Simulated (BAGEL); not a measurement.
# SiNH2Cl (SMILES N[Si]Cl) at HF/3-21G (density fitting with qzvpp-jkfit)

What is the vertical singlet–triplet gap of SiNH2Cl at HF/3-21G (density fitting with qzvpp-jkfit)? 

Program for the calculation: BAGEL 1.2.2.

### 1 The molecule

The species is SiNH2Cl (5 atoms), meant as a singlet with charge 0. SMILES: `N[Si]Cl`. Geometry: relaxed at PBE0-D4/def2-TZVP. This is one conformer, not always the lowest.

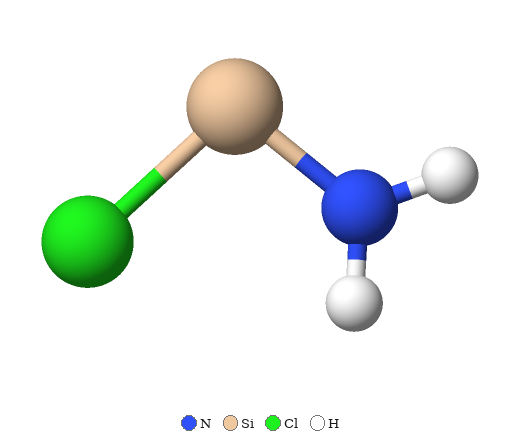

The structure, seen from a chosen angle (nitrogen blue, silicon light orange, chlorine green, hydrogen white).

### 2 The energy at HF/3-21G (density fitting with qzvpp-jkfit)

input.json reads:

```json
{ "bagel" : [

{
  "title" : "molecule",
  "basis" : "3-21g",
  "df_basis" : "qzvpp-jkfit",
  "angstrom" : true,
  "geometry" : [
    { "atom" : "N", "xyz" : [      -0.148200,       0.583400,      -0.233900 ] },
    { "atom" : "Si", "xyz" : [      -0.116200,      -0.341800,       1.192600 ] },
    { "atom" : "Cl", "xyz" : [       0.649000,      -2.124500,       0.377300 ] },
    { "atom" : "H", "xyz" : [      -0.473300,       1.538600,      -0.227400 ] },
    { "atom" : "H", "xyz" : [       0.138600,       0.270600,      -1.150000 ] }
  ]
},

{ "title" : "hf" },

{ "title" : "print", "file" : "orbitals.molden", "orbitals" : true }

]}
```

Launch:

```
$ BAGEL_NUM_THREADS=1 BAGEL input.json > input.out
```

Output:

```text
* using 1 threads per process

  ===============================================================
  ===============================================================

  *** Geometry ***

  { "atom" : "N", "xyz" : [     -0.280057,      1.102466,     -0.442007 ] },
  { "atom" : "Si", "xyz" : [     -0.219586,     -0.645908,      2.253687 ] },
  { "atom" : "Cl", "xyz" : [      1.226432,     -4.014723,      0.712994 ] },
  { "atom" : "H", "xyz" : [     -0.894407,      2.907533,     -0.429724 ] },
  { "atom" : "H", "xyz" : [      0.261916,      0.511360,     -2.173185 ] },

  Number of auxiliary basis functions:      369

  Since a DF basis is specified, we compute 2- and 3-index integrals:
    o Being stored without compression. Storage requirement is 0.004 GB

  Number of basis functions:       39
  Number of electrons      :       40

    * METHOD: MOLECULE                             0.07

  *** RHF ***

  === Nuclear Repulsion ===
   131.3903187992

      * DIIS with orbital gradients will be used.

  === RHF iteration (3-21g) ===
      0       -799.97118782          0.02731694           0.01
      1       -800.04228918          0.01614708           0.01
      2       -800.07005210          0.00130350           0.01
      3       -800.07061285          0.00039034           0.01
      4       -800.07067980          0.00010133           0.01
      5       -800.07068830          0.00002043           0.01
      6       -800.07068854          0.00000573           0.01
      7       -800.07068855          0.00000121           0.01
      8       -800.07068855          0.00000031           0.01
      9       -800.07068855          0.00000019           0.01
     10       -800.07068855          0.00000004           0.01
     11       -800.07068855          0.00000001           0.01
     12       -800.07068855          0.00000000           0.01
    * SCF iteration converged.

    * Permanent dipole moment:
           (    0.422955,    -1.486084,     0.409593) a.u.

    * METHOD: HF                                   0.23

    * METHOD: PRINT                                0.00

  ===============================================================
```

Run time: 0.44 s. Hardware: 1 thread of Arm Neoverse V2, shared host.

### 3 The triplet

calc.json reads:

```json
{ "bagel": [

{
  "title": "molecule",
  "basis": "3-21g",
  "df_basis": "qzvpp-jkfit",
  "angstrom": "true",
  "geometry": [
    { "atom": "N", "xyz": [      -0.148200,       0.583400,      -0.233900 ] },
    { "atom": "Si", "xyz": [      -0.116200,      -0.341800,       1.192600 ] },
    { "atom": "Cl", "xyz": [       0.649000,      -2.124500,       0.377300 ] },
    { "atom": "H", "xyz": [      -0.473300,       1.538600,      -0.227400 ] },
    { "atom": "H", "xyz": [       0.138600,       0.270600,      -1.150000 ] }
  ]
},

{
  "title": "uhf",
  "nopen": 2
},

{
  "title": "print",
  "file": "orbitals.molden",
  "orbitals": "true"
}

]}
```

Launch:

```
$ BAGEL_NUM_THREADS=1 BAGEL calc.json > calc.out
```

Output:

```text
* using 1 threads per process

  ===============================================================
  ===============================================================

  *** Geometry ***

  { "atom" : "N", "xyz" : [     -0.280057,      1.102466,     -0.442007 ] },
  { "atom" : "Si", "xyz" : [     -0.219586,     -0.645908,      2.253687 ] },
  { "atom" : "Cl", "xyz" : [      1.226432,     -4.014723,      0.712994 ] },
  { "atom" : "H", "xyz" : [     -0.894407,      2.907533,     -0.429724 ] },
  { "atom" : "H", "xyz" : [      0.261916,      0.511360,     -2.173185 ] },

  Number of auxiliary basis functions:      369

  Since a DF basis is specified, we compute 2- and 3-index integrals:
    o Being stored without compression. Storage requirement is 0.004 GB

  Number of basis functions:       39
  Number of electrons      :       40

    * METHOD: MOLECULE                             0.07

  *** Open-shell HF ***

  === Nuclear Repulsion ===
   131.3903187992

      * DIIS with orbital gradients will be used.

  === UHF iteration (3-21g) ===
      0       -799.86930453          0.05148744           0.03
      1       -799.95128040          0.02575780           0.03
      2       -799.96814105          0.01481891           0.03
      3       -799.97410694          0.00127029           0.03
      4       -799.97458017          0.00050459           0.03
      5       -799.97467625          0.00018048           0.03
      6       -799.97470395          0.00005298           0.03
      7       -799.97470884          0.00002785           0.03
      8       -799.97471008          0.00001135           0.03
      9       -799.97471013          0.00000361           0.03
     10       -799.97471015          0.00000156           0.03
     11       -799.97471016          0.00000059           0.03
     12       -799.97471016          0.00000024           0.03
     13       -799.97471016          0.00000012           0.03
     14       -799.97471016          0.00000007           0.03
     15       -799.97471016          0.00000004           0.03
     16       -799.97471016          0.00000002           0.03
     17       -799.97471016          0.00000001           0.03
    * SCF iteration converged.

    * S^2 (UHF) is 2.0044

    * Permanent dipole moment:
           (    0.542388,    -1.369386,    -0.395872) a.u.

    * METHOD: UHF                                  0.53

    * METHOD: PRINT                                0.00

  ===============================================================
```

Run time: 0.74 s. Hardware: 1 thread of Arm Neoverse V2, shared host.

### 4 Results

At HF/3-21G (density fitting with qzvpp-jkfit):

| quantity | value |
| --- | --- |
| singlet: total energy | -800.07069 Eh |
| singlet: dipole moment | 4.06 D |
| singlet: HOMO energy | -9.74 eV |
| singlet: LUMO energy | 1.52 eV |
| singlet: HOMO–LUMO gap | 11.26 eV |
| triplet: total energy | -799.97471 Eh |
| triplet: dipole moment | 3.88 D |
| triplet: ⟨S²⟩ | 2.004 |
| vertical energy of the triplet above the singlet | 2.612 eV |

What this shows: At this shape the triplet lies 2.61 eV (252 kJ/mol) above the singlet.
